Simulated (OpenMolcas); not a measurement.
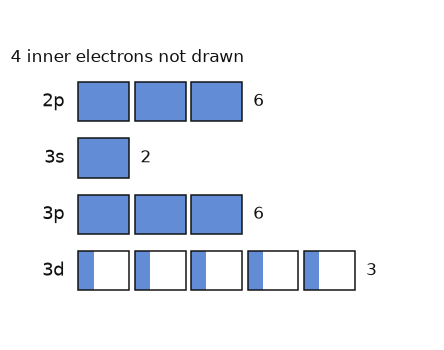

*The outer shells of the leading configuration of the lowest level: a box for each of the 2l + 1 orbitals, shaded by the share of the shell that is filled, with the electron count at the right.*

Multiconfigurational calculation: V²⁺ complex (part 1 of 2)

V²⁺ with 6 ligands (O; octahedron, 2.3 Å), neutralised by 6 outer point charges of +1.7 e, whose field is part of the energies. Computed at this level: state-averaged CASSCF, active space 3 electrons in the shell 3d, basis ANO-RCC-VTZP on the metal and ANO-RCC-VDZP on the ligands, DKH2 scalar Hamiltonian, spin-orbit coupling by RASSI with atomic mean-field integrals (OpenMolcas).

### Input
```
&GATEWAY
Coord
7

V 0.0 0.0 0.0
O 2.300000 0.000000 0.000000
O 0.000000 2.300000 0.000000
O -2.300000 0.000000 0.000000
O 0.000000 -2.300000 0.000000
O 0.000000 0.000000 2.300000
O 0.000000 0.000000 -2.300000
Basis=V.ANO-RCC-VTZP,O.ANO-RCC-VDZP
Group=XYZ
NoMove
AngMom=0.0 0.0 0.0
AMFI
RICD
XField
3 Angstrom 0
4.900000 0.000000 0.000000 1.666667
0.000000 4.900000 0.000000 1.666667
0.000000 0.000000 4.900000 1.666667
&SEWARD
&RASSCF
FileOrb=start.orb
Symmetry=1
Spin=4
nActEl=3 0 0
Inactive=18 21
Ras2=5 0
CIRoot=10 10 1
SDav=10
CIMx=300
Iter=150 100
PrWF=0.3
OrbListing=Nothing
MaxOrb=0
LevShft=1.0
>>> COPY $Project.JobIph JOB001
&RASSCF
FileOrb=start.orb
Symmetry=1
Spin=2
nActEl=3 0 0
Inactive=18 21
Ras2=5 0
CIRoot=40 40 1
SDav=40
CIMx=300
Iter=150 100
PrWF=0.3
OrbListing=Nothing
MaxOrb=0
LevShft=1.0
>>> COPY $Project.JobIph JOB002
&RASSI
NrOfJobIphs=2 10 40
1 2 3 4 5 6 7 8 9 10
1 2 3 4 5 6 7 8 9 10 11 12 13 14 15 16 17 18 19 20 21 22 23 24 25 26 27
28 29 30 31 32 33 34 35 36 37 38 39 40
IphNames
JOB001
JOB002
EJob
SpinOrbit
DIPRint=1.0
SOCoupling=1000.0
Subsets=2
Property=9
'ANGMOM' 1 'ANGMOM' 2 'ANGMOM' 3 'MLTPL  1' 1 'MLTPL  1' 2 'MLTPL  1' 3
'AMFI' 1 'AMFI' 2 'AMFI' 3
SOProperty=3
'ANGMOM' 1 'ANGMOM' 2 'ANGMOM' 3
```

The file start.orb holds starting orbitals from an earlier step. A driver script formed the levels outside the program, from RASSI's spin-orbit matrix and the active-space energies, averaged over the components of each term or state.

Run as:
```bash
OMP_NUM_THREADS=1 MOLCAS_MEM=2457 MOLCAS_PROJECT=a pymolcas a.inp > a.log  # once for each step of the input, in one work folder
```

### Log (extracts)
```
--- SEWARD ---
Basis set label: V.ANO-RCC...6S5P3D2F1G.

      Electronic valence basis set:
      ------------------
      Associated Effective Charge  23.000000 au
      Associated Actual Charge     23.000000 au
      Nuclear Model: Point charge

      Shell  nPrim  nBasis  Cartesian Spherical Contaminant
         s      21       6        X
         p      15       5        X
         d      10       3                 X
         f       6       2                 X
         g       4       1                 X
                  Relativistic Douglas-Kroll-Hess integrals:
                    - DKH order of Hamiltonian: 2
                    - DKH order of Properties : 0
                  Atomic mean-field integrals
--- RASSCF ---
Wave function specifications:
      -----------------------------

      Number of closed shell electrons          78
      Number of electrons in active shells       3
      Max number of holes in RAS1 space          0
      Max nr of electrons in RAS3 space          0
      Number of inactive orbitals               39
      Number of active orbitals                  5
      Number of secondary orbitals              99
      Spin quantum number                      1.5
      State symmetry                             1
Orbital specifications:
      -----------------------

      Symmetry species                           1   2
                                                ag  au
      Frozen orbitals                            0   0
      Inactive orbitals                         18  21
      Active orbitals                            5   0
      RAS1 orbitals                              0   0
      RAS2 orbitals                              5   0
      RAS3 orbitals                              0   0
      Secondary orbitals                        49  50
      Deleted orbitals                           0   0
      Number of basis functions                 72  71
      Number of CSFs                            10
      Number of root(s) required                10
      Iter CI   SX   CI       RASSCF       Energy    max ROT     max BLB   max BLB  Level Ln srch  Step   QN
          iter iter root      energy       change     param      element    value   shift minimum  type update
 Nr of preliminary CI iterations:   1
      Total energies have been shifted. Add                -1000.00 au
        1   1   12    0  -398.22909570    0.00E+00  -8.82E-02   10  47 2 -6.52E-01*  1.34   0.00    SX    NO
        2   1   13    0  -400.62484415   -2.40E+00* -6.78E-02    6  47 1 -3.63E-01*  1.32   0.00    SX    NO
        3   1   13    0  -401.38253009   -7.58E-01* -3.64E-02    6  47 1 -1.58E-01*  1.30   0.00    SX    NO
        4   1   13    0  -401.56707090   -1.85E-01* -2.37E-02   21  44 2 -8.28E-02*  1.28   0.00    SX    NO
        5   1   13    0  -401.65196170   -8.49E-02*  2.64E-02   21  44 2 -6.69E-02*  1.26   2.50    LS   YES
        6   1   13    0  -401.72000838   -6.80E-02* -2.85E-02   21  24 2 -5.87E-02*  1.23   2.50    LS   YES
        7   1   12    0  -401.75955218   -3.95E-02* -3.25E-02   10  47 2  6.29E-02*  1.21   1.54    QN   YES
        8   1   12    0  -401.80458679   -4.50E-02* -3.49E-02    6  30 1 -4.84E-02*  1.18   2.50    LS   YES
        9   1   12    0  -401.83077255   -2.62E-02* -3.52E-02    5  46 1 -5.82E-02*  1.16   1.61    QN   YES
       10   1   12    0  -401.86036874   -2.96E-02* -3.44E-02    6  30 1 -4.19E-02*  1.13   2.25    LS   YES
        ...
       28   1    7    0  -401.89671497   -1.01E-07*  2.63E-05    6  47 1  4.64E-05   1.10   1.61    LS   YES
       29   1    7    0  -401.89671499   -1.70E-08* -1.74E-05   18  34 2  3.32E-05   1.10   1.00    QN   YES
       30   1    7    0  -401.89671500   -1.51E-08* -1.76E-05   21  24 2 -2.12E-05   1.10   1.90    QN   YES
       31   1    5    0  -401.89671501   -6.45E-09  -3.94E-06   21  24 2 -1.03E-05   1.10   1.12    QN   YES
      Convergence after 31 iterations
       32   1    5    0  -401.89671501   -6.09E-10  -3.94E-06   21  24 2 -5.48E-06   1.10   1.12    QN   YES
      Natural orbitals and occupation numbers for root  1
      sym 1:   1.000000   1.000000  -0.000000   1.000000   0.000000
      Natural orbitals and occupation numbers for root  2
      sym 1:   1.000000   0.999995   0.999995   0.000005   0.000005
      Natural orbitals and occupation numbers for root  3
      sym 1:   1.000000   0.000005   0.999995   0.999995   0.000005
::    RASSCF root number  1 Total energy:  -1401.94094194
::    RASSCF root number  2 Total energy:  -1401.92023539
::    RASSCF root number  3 Total energy:  -1401.92023539
::    RASSCF root number  4 Total energy:  -1401.92023539
::    RASSCF root number  5 Total energy:  -1401.90484095
::    RASSCF root number  6 Total energy:  -1401.90484095
::    RASSCF root number  7 Total energy:  -1401.90484095
::    RASSCF root number  8 Total energy:  -1401.85032637
::    RASSCF root number  9 Total energy:  -1401.85032637
::    RASSCF root number 10 Total energy:  -1401.85032637
--- RASSCF ---
Wave function specifications:
      -----------------------------

      Number of closed shell electrons          78
      Number of electrons in active shells       3
      Max number of holes in RAS1 space          0
      Max nr of electrons in RAS3 space          0
      Number of inactive orbitals               39
      Number of active orbitals                  5
      Number of secondary orbitals              99
      Spin quantum number                      0.5
      State symmetry                             1
Orbital specifications:
      -----------------------

      Symmetry species                           1   2
                                                ag  au
      Frozen orbitals                            0   0
      Inactive orbitals                         18  21
      Active orbitals                            5   0
      RAS1 orbitals                              0   0
      RAS2 orbitals                              5   0
      RAS3 orbitals                              0   0
      Secondary orbitals                        49  50
      Deleted orbitals                           0   0
      Number of basis functions                 72  71
      Number of CSFs                            40
      Number of root(s) required                40
      Iter CI   SX   CI       RASSCF       Energy    max ROT     max BLB   max BLB  Level Ln srch  Step   QN
          iter iter root      energy       change     param      element    value   shift minimum  type update
 Nr of preliminary CI iterations:   1
      Total energies have been shifted. Add                -1000.00 au
        1   1   10    0  -401.80360362    0.00E+00  -1.15E-02   23  29 1 -1.14E-02*  1.02   0.00    SX    NO
        2   1   10    0  -401.80459330   -9.90E-04*  5.51E-03    8  34 2 -7.86E-03*  1.01   0.00    SX    NO
        3   1   10    0  -401.80491116   -3.18E-04* -3.73E-03    9  33 2 -3.19E-03*  1.01   0.00    SX    NO
        4   1   10    0  -401.80504232   -1.31E-04* -2.48E-03   23  29 1 -1.94E-03*  1.01   0.00    SX    NO
        5   1    9    0  -401.80510119   -5.89E-05* -3.65E-03   17  23 1 -1.31E-03*  1.01   2.50    LS   YES
        6   1    8    0  -401.80514711   -4.59E-05* -1.62E-03   10  24 1  5.51E-04*  1.01   1.45    LS   YES
        7   1    9    0  -401.80515194   -4.83E-06* -4.53E-04    7  32 2  6.25E-04*  1.01   1.01    QN   YES
        8   1    8    0  -401.80515431   -2.37E-06* -5.86E-04   10  24 1  3.21E-04*  1.01   2.30    LS   YES
        9   1    8    0  -401.80515542   -1.11E-06* -8.17E-05    6  45 1  1.72E-04*  1.01   1.00    QN   YES
       10   1    7    0  -401.80515556   -1.40E-07* -1.07E-04   10  24 1  1.11E-04*  1.01   2.31    LS   YES
       11   1    7    0  -401.80515562   -6.64E-08* -4.72E-05    7  42 2 -1.14E-04*  1.01   1.00    QN   YES
       12   1    6    0  -401.80515565   -2.49E-08* -5.40E-05   10  24 1  5.69E-05   1.01   1.60    QN   YES
       13   1    6    0  -401.80515566   -1.33E-08* -4.57E-05   10  30 1  4.16E-05   1.01   1.52    QN   YES
       14   1    6    0  -401.80515567   -6.30E-09   4.07E-05   10  30 1  2.87E-05   1.01   1.66    QN   YES
      Convergence after 14 iterations
       15   1    6    0  -401.80515567   -3.36E-09   4.07E-05    8  44 2  1.61E-05   1.01   1.66    QN   YES
      Natural orbitals and occupation numbers for root  1
      sym 1:   0.094520   1.002342   0.062219   0.913034   0.927885
      Natural orbitals and occupation numbers for root  2
      sym 1:   0.062219   0.893166   0.094520   0.982474   0.967622
      Natural orbitals and occupation numbers for root  3
      sym 1:   0.185674   0.857108   0.062099   0.947559   0.947560
::    RASSCF root number  1 Total energy:  -1401.86642813
::    RASSCF root number  2 Total energy:  -1401.86642813
::    RASSCF root number  3 Total energy:  -1401.86355550
::    RASSCF root number  4 Total energy:  -1401.86355550
::    RASSCF root number  5 Total energy:  -1401.86355550
::    RASSCF root number  6 Total energy:  -1401.85441782
::    RASSCF root number  7 Total energy:  -1401.85182080
::    RASSCF root number  8 Total energy:  -1401.85182080
::    RASSCF root number  9 Total energy:  -1401.85182080
::    RASSCF root number 10 Total energy:  -1401.83994078
::    RASSCF root number 11 Total energy:  -1401.83994078
::    RASSCF root number 12 Total energy:  -1401.83994078
::    RASSCF root number 13 Total energy:  -1401.83849670
::    RASSCF root number 14 Total energy:  -1401.83849670
::    RASSCF root number 15 Total energy:  -1401.83849670
::    RASSCF root number 16 Total energy:  -1401.82997895
::    RASSCF root number 17 Total energy:  -1401.82997895
::    RASSCF root number 18 Total energy:  -1401.82566508
::    RASSCF root number 19 Total energy:  -1401.82566508
::    RASSCF root number 20 Total energy:  -1401.82566508
::    RASSCF root number 21 Total energy:  -1401.81891692
::    RASSCF root number 22 Total energy:  -1401.81891692
::    RASSCF root number 23 Total energy:  -1401.81891692
::    RASSCF root number 24 Total energy:  -1401.81642882
::    RASSCF root number 25 Total energy:  -1401.81642882
::    RASSCF root number 26 Total energy:  -1401.81642882
::    RASSCF root number 27 Total energy:  -1401.80212023
::    RASSCF root number 28 Total energy:  -1401.80212023
::    RASSCF root number 29 Total energy:  -1401.77240610
::    RASSCF root number 30 Total energy:  -1401.76993679
```

(Continued in part 2.) Outcome of the run: converged.

Cost: the OpenMolcas run behind this (7 atoms in its input) took 38 s of wall time on one thread of Arm Neoverse V1. The host was shared with other jobs.
